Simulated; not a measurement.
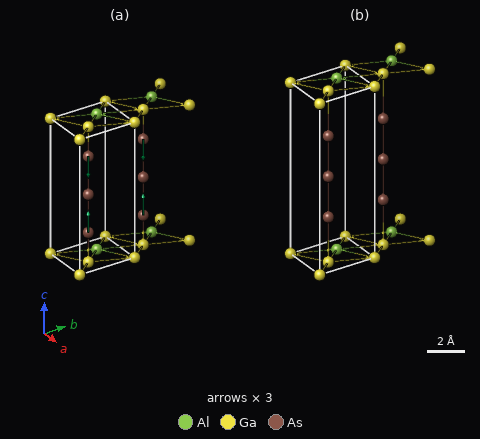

The structure of a crystal of AlGa2As3 (a generated structure, set up in P-6m2) (coarse preliminary run) before (left) and after (right) a relaxation, at one scale. The green arrows give the displacements (the part carried along by the change of the cell is left out), magnified 3 times.

Style: ball-and-stick. Shown: the cell of the calculation, repeated 1 × 2 × 1 with one cell outlined, slightly off an axis.

Theory: DFT PBE, scalar-relativistic, plane waves, PAW.

The input:
```yaml
crystal:
  lattice:
    - [4.71855655, 0.0, 0.0]
    - [-2.35927828, 4.08638984, 0.0]
    - [0.0, 0.0, 7.74957226]
  atoms:
    - { symbol: Al, position: [0.33333333, 0.66666667, 0.0] }
    - { symbol: Ga, position: [0.66666667, 0.33333333, 0.0] }
    - { symbol: Ga, position: [0.0, 0.0, 0.0] }
    - { symbol: As, position: [0.66666667, 0.33333333, 0.21870063] }
    - { symbol: As, position: [0.66666667, 0.33333333, 0.78129937] }
    - { symbol: As, position: [0.66666667, 0.33333333, 0.5] }
basis:
  ecutwfc: 420
kpoints:
  mp_grid: { grid: [6, 6, 2] }
hamiltonian:
  xc: pbe
scf:
  occupations: { method: gaussian, width: 0.1 }
  lower_state_search: "off"
output:
  forces: true
  stress: true
  eigenvalues: true
relax:
  adjacent_minimum: "off"
  f_tol: 0.04
  max_steps: 70
  cell: { stress_tol: 0.4 }
```

Launched with:
```bash
dft run input.yaml --threads 1 --pin off --max-ram 2560MiB --backend cpu --events-out ev --progress --plain --runs-dir out
```

**What changed between the two?**

The largest moves relative to the cell, 0.44 Å, are those of As4 and As5. As5 goes along −c. Ga and Al stay in place. The drawn cell changes as follows: a = b 4.719 → 4.718 Å (0.0 %), c 7.750 → 9.803 Å (+26.5 %); the volume changes by +26.5 %. Some distances before and after: Ga2–As4 1.695 → 2.579 Å, As4–As6 2.180 → 2.323 Å. The space group stays P-6m2 (No. 187). After 9 accepted moves (11 points after the start) the energy has fallen by 2193 meV per atom. Largest force component: 25 eV/Å at the start, 0.0015 eV/Å at the end. Pressure: 40.71 GPa at the start and 0.00 GPa at the end. At 2 points the geometry stayed and the basis and grid were re-selected for the new cell (energy shift of 22.7 meV per atom at most each time). Cost: 3.4 min on 1 thread of AMD EPYC (Zen 3) (shared host), peak memory 0.47 GiB.

Limits of the set-up: the k-point mesh may be coarse for a cell with partly filled bands.
